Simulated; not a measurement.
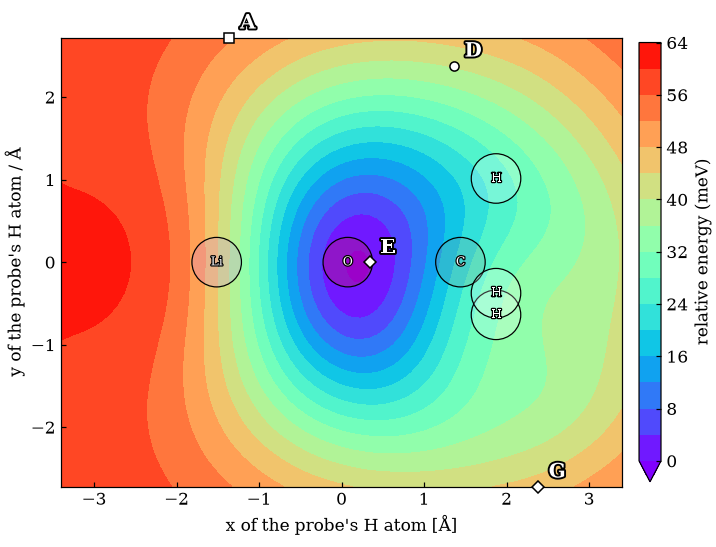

CH₃LiO (SMILES [Li][O]C) with the probe H2. 
- The probe is moved over a plane parallel to the molecule's main plane, 2.90 Å above it.
- Coordinates scanned: (1) x of the probe's H atom; (2) y of the probe's H atom.
- Nothing is relaxed (molecule and probe rigid, the probe upright with H nearest the plane).
- Grid: 21 × 17 points.
- Energies: meV, counted from the lowest grid point.
- Level of theory: RKS PBE0-D4/def2-SVPD.

In the figure: filled contours, labelled circles for the molecule's atoms, projected on the plane, lettered points. Between grid points the surface is interpolated.

Question: Is E the lowest point of the computed grid?

Answer: Yes. E, at x of the probe's H atom = 0.34 Å, y of the probe's H atom = 0.00 Å, has the lowest energy of the grid.

Question: Rank the lettered points by energy, lowest first.

Answer: E (0.0 meV), D (40.3 meV), G (45.8 meV), A (52.3 meV).

Question: What kind of point is each of D, E: minimum, saddle, maximum or slope?

Answer: D: on a slope; E: minimum. (In these two coordinates alone; a stationary point may lie a little off the grid point.)

Time and hardware: the run behind this (8 atoms in its input) took 15 min on one thread of Arm Neoverse V2. Launch command: `dft run input.yaml --threads 1 --pin off --max-ram 2560MiB --backend cpu --events-out ev --progress --plain --runs-dir out`. The host was shared with other jobs. The program was a development build.
